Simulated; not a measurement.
# Run report: Zr₄SbSi₂O₁₆ (charge +1), nudged elastic band (part 2 of 3)

The same run, continued: Zr₄SbSi₂O₁₆ (defect cell, 23 atoms in the cell, total charge +1); DFT PBE, scalar-relativistic, plane waves, PAW, PAW set soft_1, no spin polarisation; cutoff 420 eV, 2×2×2 k-mesh, Gaussian smearing of 0.05 eV. The structure derives from an entry of the Crystallography Open Database. The run did not end well. It belongs to a series of runs on one base structure; here: band between the two ends. The run did not end well; see the last part.

Geometry of the input (Å; fractional positions):
```
6.5592  0.0000  0.0000
0.0000  6.5592  0.0000
0.0000  0.0000  5.9553
Zr 0.0207  0.5117  0.2743
Zr 0.0012  0.0129  0.0234
Si -0.0121  0.0106  0.5223
O  0.5073  0.2785  0.7027
O  0.6572  0.1201  0.0676
O  -0.0191  0.1962  0.3403
O  0.3308  0.0230  0.0591
O  0.4974  0.0371  0.2127
O  0.1702  0.0280  0.7065
O  0.4344  0.8181  0.4633
O  0.3316  0.4289  0.2009
Zr 0.4840  -0.0411  0.7408
Zr 0.5078  0.5374  0.4894
Sb 0.5487  0.4084  -0.0129
Si 0.0096  0.5192  0.7663
O  -0.0014  0.8325  0.3308
O  0.1915  0.5025  0.5831
O  0.5105  0.6622  0.8386
O  0.8225  0.5348  0.5901
O  0.0365  0.6973  0.9550
O  0.7095  0.5350  0.2108
O  -0.0275  0.3307  0.9437
O  0.8050  -0.0164  0.7057
```

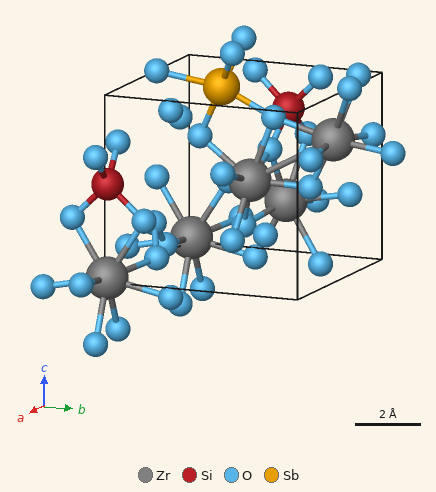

**Figure 1.** The input geometry (ball-and-stick view of the cell of the calculation, seen slightly off an axis; bonded neighbours outside the cell are drawn too). An atom can appear more than once, as a periodic image.

**Log, continued**
```
NEB iter  10: max|band force component| = 1.952e0 eV/Å  barrier→ = 5.1568 eV  barrier← = 0.0000 eV  Δτ_max = 0.1026 Å  (105 SCF iters)
NEB image 1
NEB image 2
NEB image 3
NEB image 4
NEB image 5
NEB image 6
NEB image 7
NEB iter  11: max|band force component| = 1.278e0 eV/Å  barrier→ = 5.1568 eV  barrier← = 0.0000 eV  Δτ_max = 0.1013 Å  (93 SCF iters)
NEB image 1
NEB image 2
NEB image 3
NEB image 4
NEB image 5
NEB image 6
NEB image 7
NEB iter  12: max|band force component| = 1.317e0 eV/Å  barrier→ = 5.1568 eV  barrier← = 0.0000 eV  Δτ_max = 0.1012 Å  (90 SCF iters)
NEB image 1
NEB image 2
NEB image 3
NEB image 4
NEB image 5
NEB image 6
NEB image 7
NEB iter  13: max|band force component| = 9.151e-1 eV/Å  barrier→ = 5.1568 eV  barrier← = 0.0000 eV  Δτ_max = 0.1014 Å  (93 SCF iters)
NEB image 1
NEB image 2
NEB image 3
NEB image 4
NEB image 5
NEB image 6
NEB image 7
NEB iter  14: max|band force component| = 6.488e-1 eV/Å  barrier→ = 5.1568 eV  barrier← = 0.0000 eV  Δτ_max = 0.1024 Å  (99 SCF iters)
NEB image 1
NEB image 2
NEB image 3
NEB image 4
NEB image 5
NEB image 6
NEB image 7
NEB iter  15: max|band force component| = 9.170e-1 eV/Å  barrier→ = 5.1568 eV  barrier← = 0.0000 eV  Δτ_max = 0.0523 Å  (94 SCF iters)
NEB image 1
NEB image 2
NEB image 3
NEB image 4
NEB image 5
NEB image 6
NEB image 7
NEB iter  16: max|band force component| = 9.495e-1 eV/Å  barrier→ = 5.1568 eV  barrier← = 0.0000 eV  Δτ_max = 0.0517 Å  (86 SCF iters)
NEB image 1
NEB image 2
NEB image 3
NEB image 4
NEB image 5
NEB image 6
NEB image 7
NEB iter  17: max|band force component| = 1.083e0 eV/Å  barrier→ = 5.1568 eV  barrier← = 0.0000 eV  Δτ_max = 0.1052 Å  (87 SCF iters)
NEB image 1
NEB image 2
NEB image 3
NEB image 4
NEB image 5
NEB image 6
NEB image 7
NEB iter  18: max|band force component| = 1.098e0 eV/Å  barrier→ = 5.1568 eV  barrier← = 0.0000 eV  Δτ_max = 0.1045 Å  (90 SCF iters)
NEB image 1
NEB image 2
NEB image 3
NEB image 4
NEB image 5
NEB image 6
NEB image 7
NEB iter  19: max|band force component| = 1.218e0 eV/Å  barrier→ = 5.1568 eV  barrier← = 0.0000 eV  Δτ_max = 0.1003 Å  (88 SCF iters)
NEB image 1
NEB image 2
NEB image 3
NEB image 4
NEB image 5
NEB image 6
NEB image 7
NEB iter  20: max|band force component| = 1.148e0 eV/Å  barrier→ = 5.1568 eV  barrier← = 0.0000 eV  Δτ_max = 0.1024 Å  (89 SCF iters)
NEB image 1
NEB image 2
NEB image 3
NEB image 4
NEB image 5
NEB image 6
NEB image 7
NEB iter  21: max|band force component| = 1.015e0 eV/Å  barrier→ = 5.1568 eV  barrier← = 0.0000 eV  Δτ_max = 0.1045 Å  (80 SCF iters)
NEB image 1
NEB image 2
NEB image 3
NEB image 4
NEB image 5
NEB image 6
NEB image 7
NEB iter  22: max|band force component| = 1.055e0 eV/Å  barrier→ = 5.1568 eV  barrier← = 0.0000 eV  Δτ_max = 0.0510 Å  (79 SCF iters)
NEB image 1
preconditioner: auto → Resta (q_TF=auto, 2.538 Å⁻¹)  ε∞=4.1  [insulator: Δε(μ)=1.651 eV  Ē_g=16.005 eV  σ=0.050 eV  W_gap=1.00  n_scr=80 (ndim 8)  ℏωp=28.2 eV  f_vac=0.041  D(μ)=0.00/eV (n_scr^D=0)  ε∞_Penn≈4.1]
NEB image 2
preconditioner: auto → Resta (q_TF=auto, 2.538 Å⁻¹)  ε∞=3.9  [insulator: Δε(μ)=2.534 eV  Ē_g=17.040 eV  σ=0.050 eV  W_gap=1.00  n_scr=80 (ndim 8)  ℏωp=29.2 eV  f_vac=0.039  D(μ)=0.00/eV (n_scr^D=0)  ε∞_Penn≈3.9]
NEB image 3
preconditioner: auto → Resta (q_TF=auto, 2.538 Å⁻¹)  ε∞=3.9
[...]
SCF 261 converged in 11 iterations: F = -33595.902382 eV  dr2 = 1.83e-8
NEB iter  37: max|band force component| = 7.397e-1 eV/Å  barrier→ = 5.1568 eV  barrier← = 0.0000 eV  Δτ_max = 0.1005 Å  (85 SCF iters)
```

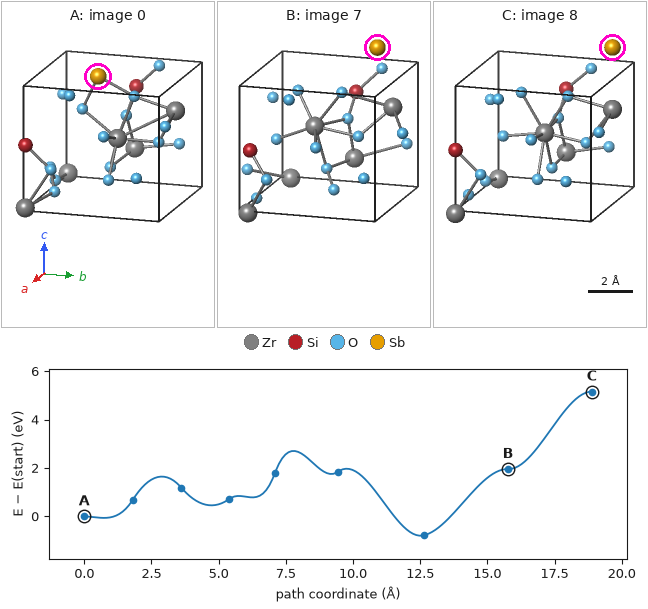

**Figure 2.** Images of the last band (counted from 0; ball-and-stick, simulation cell, seen slightly off an axis), with the moving atom and its periodic copies ringed, above the energy along the path; the line is a cubic interpolation that uses the forces. No image lies above both ends; the end is 5.157 eV above the start. The path is 18.88 Å long, and Sb14 moves most (4.21 Å). The band had not converged after 37 iterations.

```
Step failed. What follows is not a result of the run: it is the report of the last solve that finished, which converged after 11 SCF iterations.
Free energy (F): -33595.902382 eV
Harris-Foulkes:  -33595.902382 eV  (|F-HF|=8.25e-9)
Internal energy: -33595.902382 eV  (E = F + TS)
E sigma→0 (E₀):  -33595.902382 eV
Fermi energy:    10.465125 eV
--- Per-component energies (eV) ---
  E_band       = -656.042737
  E_kinetic    = 4215.299568
  E_local      = -9889.970681  (includes V_loc(G=0)·N_el)
  E_nonlocal   = 1559.974141
  E_hartree    = 3634.107339
  E_xc         = -1974.442598
  E_vxc        = -2377.812923  (∫ρ·V_xc dr)
  E_paw        = -20025.981349  (= ΣΔE_a)
  E_vpaw       = -1431.755963  (= ΣTr[D̂ρ^β])
  E_aug_tail   = 0.012371  (compensation charges beyond the density's cutoff)
  E_ewald      = -11114.901173
  E_smearing   = -0.000000  (= −TS)
  E_closure    = -0.000000  (closes the sum)
  E_deformation_potential = 17.938046  (in the stress; not in F)
  Σ components = -33595.902382   (vs F -33595.902382, Δ=0.00e0)
--- Forces (eV/Å), atoms counted from 1 ---
  atom   1  Zr    -0.14224700    -0.17967837     0.19212647
  atom   2  Zr     0.48264242    -0.06818308    -0.31514246
  atom   3  Si    -0.01002165    -0.43133897     0.21420681
  atom   4  O      0.11247280     0.26877695    -0.06858653
  atom   5  O     -0.03696068    -0.16588298     0.17325762
  atom   6  O     -0.14231715     0.22564022     0.06820151
  atom   7  O      0.13441326     0.64758972    -0.21854114
  atom   8  O     -0.06975099     0.24085304     0.01570405
  atom   9  O     -0.09414282     0.29059771     0.02634112
  atom  10  O     -0.18147558     0.21383652     0.01444709
  atom  11  O     -0.05259653    -0.09529276     0.10998594
  atom  12  Zr     0.23888240     0.13248539     0.06817099
  atom  13  Zr    -0.00707692    -0.03839339     0.06790257
  atom  14  Sb    -0.01540160    -0.00239911    -0.18079973
  atom  15  Si     0.27254347    -0.12283969    -0.13664491
  atom  16  O     -0.19506410    -0.11152343     0.02953678
  atom  17  O     -0.18501249    -0.11332087     0.03466160
  atom  18  O     -0.03714128     0.05977339     0.08588222
  atom  19  O      0.04909299    -0.24113351     0.12644340
  atom  20  O     -0.09848199    -0.04097595     0.13827077
  atom  21  O      0.00046892    -0.12839115    -0.03314970
  atom  22  O     -0.06029531    -0.10618658    -0.09066938
  atom  23  O      0.03747459    -0.23406215    -0.32156225
  max |Σ_I F_I| component: 4.91e-5 eV/Å
--- Band table (eV; the first three rows and the last of 8) ---
  k-point 0: bands = ["-39.5250", "-39.1533", "-38.6476", "-38.5696", "-20.0331", "-19.9053", "-19.7639", "-19.7320", "-19.7252", "-17.5954", "-17.5820", "-17.5313", "-17.4630", "-17.2791", "-17.2093", "-17.1773", "-16.9079", "-16.8260", "-16.7998", "-16.7039", "-16.5119", "-14.4134", "-10.3330", "-9.4659", "-9.2954", "-9.1109", "-8.7913", "-8.6386", "-8.3388", "-8.2391", "-8.0305", "-7.7858", "-7.6258", "-7.5777", "-7.5017", "-6.0495", "-4.9664", "0.4246", "1.5487", "1.7243", "2.2983", "2.7967", "2.9070", "3.2889", "3.6216", "3.7079", "3.9353", "4.1836", "4.6219", "4.6986", "4.9168", "5.0410", "5.1560", "5.3266", "5.4918", "5.6510", "5.7787", "5.8630", "6.0274", "6.0402", "6.2136", "6.3140", "6.4191", "6.5711", "6.6382", "6.8723", "7.0019", "7.1587", "7.2380", "7.3387", "7.4356", "7.4743", "7.6237", "7.8286", "7.8483", "8.0348", "8.1656", "8.3465", "8.3845", "8.5052", "8.7014", "8.8588", "9.2679", "11.9857", "12.0492", "13.0064", "13.2470", "13.4705", "13.5465", "13.6859", "13.9008", "14.0937", "14.1579", "14.2849", "14.4998", "14.7309", "14.8498", "15.0365", "15.0853", "15.3336", "15.4828", "15.6998", "15.8506", "16.0088", "16.1792", "16.8692"]
  k-point 1: bands = ["-39.5249", "-39.1532", "-38.6476", "-38.5695", "-20.0364", "-19.9053", "-19.7645", "-19.7340", "-19.7263", "-17.5992", "-17.5832", "-17.5346", "-17.4650", "-17.2853", "-17.2016", "-17.1780", "-16.9171", "-16.8300", "-16.8083", "-16.7049", "-16.5165", "-14.3516", "-9.9205", "-9.5709", "-9.3577", "-9.1452", "-8.8140", "-8.6378", "-8.5235", "-8.2894", "-8.0701", "-7.8417", "-7.6532", "-7.5913", "-7.4901", "-6.0140", "-4.8279", "0.0339", "1.3658", "1.9814", "2.4059", "2.6726", "2.9215", "3.5896", "3.8432", "3.9304", "3.9624", "4.2285", "4.4862", "4.5665", "4.8055", "5.0185", "5.2314", "5.3211", "5.5188", "5.5932", "5.7567", "5.9082", "6.0352", "6.1896", "6.2757", "6.4156", "6.4695", "6.5684", "6.6350", "6.7459", "6.7755", "6.9648", "7.1616", "7.2408", "7.3878", "7.5390", "7.6978", "7.7613", "7.9988", "8.1091", "8.1927", "8.2179", "8.4361", "8.5209", "8.5551", "8.8658", "9.2211", "11.6623", "12.3938", "13.1012", "13.2468", "13.5138", "13.5863", "13.6419", "13.8025", "13.9420", "14.2357", "14.3980", "14.5824", "14.7763", "14.9799", "15.0727", "15.2783", "15.3924", "15.5166", "15.5418", "15.7676", "16.0775", "16.3489", "16.8191"]
  k-point 2: bands = ["-39.5249", "-39.1534", "-38.6455", "-38.5717", "-20.0321", "-19.9057", "-19.7639", "-19.7320", "-19.7251", "-17.6082", "-17.5743", "-17.5190", "-17.4654", "-17.2601", "-17.2030", "-17.1091", "-16.9813", "-16.8398", "-16.7575", "-16.6974", "-16.5977", "-14.4032", "-10.1954", "-9.5201", "-9.2227", "-9.1207", "-8.7778", "-8.5753", "-8.3083", "-8.1901", "-7.9807", "-7.9615", "-7.7745", "-7.6173", "-7.5678", "-6.0747", "-5.0058", "0.5309", "1.5664", "2.1938", "2.2480", "2.8218", "2.9847", "3.4645", "3.7377", "3.8856", "4.0053", "4.2509", "4.3302", "4.7021", "4.7742", "5.0704", "5.2033", "5.2802", "5.4151", "5.5415", "5.6958", "5.7746", "5.9144", "6.0113", "6.1352", "6.3486", "6.5099", "6.5736", "6.6731", "6.8941", "6.9770", "7.0056", "7.1070", "7.2959", "7.3572", "7.4858", "7.6523", "7.6972", "7.7893", "7.8518", "8.0408", "8.2118", "8.4152", "8.5643", "8.7916", "8.9313", "9.0444", "11.9765", "12.3006", "13.0087", "13.2968", "13.4625", "13.7148", "13.9088", "14.0040", "14.1111", "14.2038", "14.2687", "14.4005", "14.6299", "14.8152", "15.1064", "15.1821", "15.2555", "15.6344", "15.7464", "15.9482", "16.0180", "16.5311", "16.6901"]
  k-point 7: bands = ["-39.5248", "-39.1532", "-38.6455", "-38.5718", "-20.0352", "-19.9052", "-19.7644", "-19.7338", "-19.7262", "-17.6163", "-17.5785", "-17.5239", "-17.4316", "-17.2863", "-17.2021", "-17.1146", "-16.9697", "-16.8766", "-16.7687", "-16.6969", "-16.5896", "-14.3442", "-9.7695", "-9.3575", "-9.1692", "-9.1368", "-8.8807", "-8.7864", "-8.5759", "-8.2177", "-8.1675", "-7.9604", "-7.7309", "-7.6965", "-7.5720", "-6.0922", "-4.8464", "0.3476", "1.4292", "2.1868", "2.4890", "2.8198", "3.0920", "3.5434", "3.7818", "3.8553", "4.1065", "4.5142", "4.5884", "4.6399", "4.8377", "5.0294", "5.1534", "5.2507", "5.4360", "5.6705", "5.8161", "5.8918", "5.9167", "6.0109", "6.0749", "6.1558", "6.3066", "6.5130", "6.6696", "6.7506", "6.8270", "6.9472", "7.1239", "7.2121", "7.3740", "7.4528", "7.4778", "7.6621", "7.7495", "7.8903", "8.0867", "8.2381", "8.3243", "8.4914", "8.7213", "8.8381", "9.1319", "11.7939", "12.8076", "13.0027", "13.2303", "13.4341", "13.5565", "13.9445", "14.0739", "14.1336", "14.2238", "14.3189", "14.5187", "14.6872", "15.0036", "15.2208", "15.2486", "15.4903", "15.5533", "15.7586", "15.9224", "16.2561", "16.4491", "16.8996"]
End of that report.
this run last wrote the band of iteration 37 to [file]
Error: NEB band did not converge after 37 iterations: max|band force component| = 7.40e-1 eV/Å (threshold 3.0e-2); raise `neb.max_iterations` in a new run, which can start from the last band evaluated (`neb.initial_path`, with `crystal.atoms` and `neb.final_atoms` set to its first and last images), add images, or start from endpoints closer to local minima. Where this run's directory can be resumed (`checkpoint.write`), a resume goes on for up to `neb.max_iterations` more; to start a new run from the last band, take its images' positions from the `neb_iteration` event of iteration 37 (`data.images[].positions_ang`), in the event stream of the run that computed that iteration (not this run's, if it was resumed behind it). With `checkpoint.write`, `steps/00-neb/state/checkpoint.json` in the run directory holds the last saved band, under `neb.evaluated.images[].positions_ang` (a band under a hybrid functional on support functions is neither saved nor resumed: `neb.initial_path` says where its path is): check the last entry of `neb.iterations` there, which is earlier than 37 if that iteration was not saved or its write failed. If the band's step has no `state` directory and holds `state.next`, a write was cut short, and the file is under `state.next` instead (behind a loss of power it can be under `state.prev`)
this run wrote the band of iteration 37 to [file] as well, whether or not its events were kept: a new run's `neb.initial_path` can list its `images[].positions_ang`
a run's events are kept only if it was started with --events-out <file>, and are in that file
```

**The last band as extended XYZ (Å, eV, eV/Å)**
```
23
Lattice="6.5592 0.0000 0.0000 0.0000 6.5592 0.0000 0.0000 0.0000 5.9553" Properties=species:S:1:pos:R:3:forces:R:3 image=0 energy=-33597.85936
Zr    0.1356    3.3566    1.6333    0.0295   0.0065   0.0121
Zr    0.0078    0.0849    0.1392   -0.0205   0.0037   0.0034
Si   -0.0791    0.0694    3.1106   -0.0136   0.0023  -0.0090
O     3.3277    1.8269    4.1851    0.0017  -0.0081  -0.0011
O     4.3106    0.7875    0.4023    0.0003  -0.0090   0.0202
O    -0.1250    1.2870    2.0269   -0.0018  -0.0136  -0.0038
O     2.1699    0.1506    0.3522    0.0112  -0.0018   0.0019
O     3.2624    0.2437    1.2664    0.0040  -0.0024  -0.0061
O     1.1164    0.1834    4.2075   -0.0029  -0.0039  -0.0096
O     2.8496    5.3664    2.7591    0.0034  -0.0012   0.0079
O     2.1748    2.8134    1.1966    0.0148   0.0041   0.0007
Zr    3.1746   -0.2693    4.4116    0.0014  -0.0212  -0.0083
Zr    3.3306    3.5250    2.9145   -0.0088   0.0195  -0.0003
Sb    3.5992    2.6789   -0.0770   -0.0136   0.0125   0.0039
Si    0.0627    3.4055    4.5636    0.0080   0.0098  -0.0211
O    -0.0093    5.4608    1.9699    0.0080   0.0076   0.0062
O     1.2558    3.2961    3.4725   -0.0190  -0.0006  -0.0020
O     3.3483    4.3436    4.9940    0.0017   0.0115  -0.0031
O     5.3952    3.5077    3.5140   -0.0028  -0.0004  -0.0054
O     0.2392    4.5734    5.6875   -0.0043  -0.0040  -0.0002
O     4.6534    3.5092    1.2553    0.0021  -0.0044  -0.0075
O    -0.1805    2.1689    5.6203   -0.0041  -0.0099   0.0104
O     5.2799   -0.1073    4.2028    0.0052   0.0029   0.0106
23
Lattice="6.5592 0.0000 0.0000 0.0000 6.5592 0.0000 0.0000 0.0000 5.9553" Properties=species:S:1:pos:R:3:forces:R:3 image=3 energy=-33597.13589
Zr   -0.0183    3.2773    1.6437    0.0452   0.1391   0.0287
Zr   -0.0234    0.0819    0.0560   -0.1021  -0.0094   0.1388
Si   -0.0043   -0.0160    3.0350   -0.2495  -0.1597  -0.0453
O     3.3541    1.8372    4.4941    0.0006  -0.0882   0.0108
O     4.3884    0.0416    0.6811    0.1539  -0.5173  -0.4496
O     0.0000    1.1993    1.9640    0.0743   0.1051  -0.0289
O     2.2495    0.0555    0.3886    0.2777   0.2320   0.2166
O     3.3162    0.8041    1.1506   -0.5476  -0.1187  -0.8071
O     1.1881    0.0379    4.1201    0.0670   0.0533   0.2352
O     3.1656    5.3108    2.5696   -0.1344  -0.0251  -0.0116
O     2.0336    3.2733    1.2356   -0.2447  -0.1627  -0.0742
Zr    3.2538   -0.0330    4.1613    0.0930  -0.0097  -0.0891
Zr    3.2887    3.2199    3.1999    0.1635   0.4202  -0.0883
Sb    3.2011    4.6860    0.7457    0.2608  -0.3318   0.2866
Si    0.0162    3.3101    4.5929   -0.1486  -0.0207  -0.1430
O     0.0496    5.3666    1.9272    0.0723   0.2094   0.0820
O     1.2267    3.2477    3.5306    0.0216   0.0269   0.0591
O     3.3500    4.5786    4.8473   -0.0437  -0.0242   0.0053
O     5.3807    3.3212    3.5000   -0.0847   0.1069   0.1469
O     0.0779    4.5594    5.6265   -0.0489   0.1155   0.1502
O     4.5095    3.3857    1.2345    0.1345  -0.0407   0.1123
O    -0.0788    2.0725    5.6357    0.1268   0.0826   0.2142
O     5.3352   -0.0460    4.1056    0.1127   0.0171   0.0504
23
Lattice="6.5592 0.0000 0.0000 0.0000 6.5592 0.0000 0.0000 0.0000 5.9553" Properties=species:S:1:pos:R:3:forces:R:3 image=5 energy=-33596.01590
Zr   -0.1921    3.2920    1.4597    0.0007  -0.0369   0.1002
Zr    0.0950    0.0036   -0.1380    0.1393  -0.0268   0.0078
Si    0.1081    0.0801    2.8256    0.0730  -0.3723   0.2638
O     3.4676    1.9972    4.8084    0.1341  -0.3084  -0.1718
O     4.6708   -0.7222   -0.0606   -0.1184   0.9878   0.9397
O     0.0302    1.2334    1.7071   -0.1555  -0.0768   0.1832
O     2.1431   -0.0374    0.3569    0.1127   0.0633  -0.1225
O     3.8663    1.6639    3.5087    0.1147  -0.2521  -0.6505
O     1.3272    0.0863    3.8940    0.0429   0.1494   0.0478
O     3.5003    5.4582    2.6251   -0.2561  -0.0180  -0.2260
O     1.9028    3.6409    1.3762   -0.0167  -0.3149  -0.0410
Zr    3.3493   -0.1096    4.3848    0.1317   0.0007  -0.0973
Zr    3.0369    3.4785    3.1887    0.1197  -0.1952   0.0889
Sb    3.2051    4.9378    0.7880   -0.0521  -0.4613  -0.4625
Si   -0.1006    3.2563    4.4552    0.0807  -0.1080   0.2675
O     0.0039    5.3658    1.8352    0.1549   0.0771  -0.0517
O     1.0825    2.8915    3.4299   -0.0360  -0.0104   0.0452
O     2.8271    4.4679    4.8778   -0.1335   0.3474  -0.2094
O     5.2767    3.5654    3.4083   -0.1579   0.0816  -0.0059
O     0.1722    4.4362    5.5153    0.0295   0.1710  -0.0362
O     4.2893    3.3180    1.1871   -0.0157   0.2646   0.0312
O    -0.3138    2.0527    5.5139   -0.1333   0.0525   0.0245
O     5.4860    0.0875    3.9231   -0.0589  -0.0144   0.0748
```

The PBE path search behind this (23 atoms in its input) lasted 41 min of wall time on 2 threads of Arm Neoverse V2, with a peak memory of 1.3 GiB. Launch command: `dft run input.yaml --threads 2 --pin off --max-ram 5120MiB --backend cpu --events-out ev --progress --plain --runs-dir out`. The host was shared, and the program was a development build.
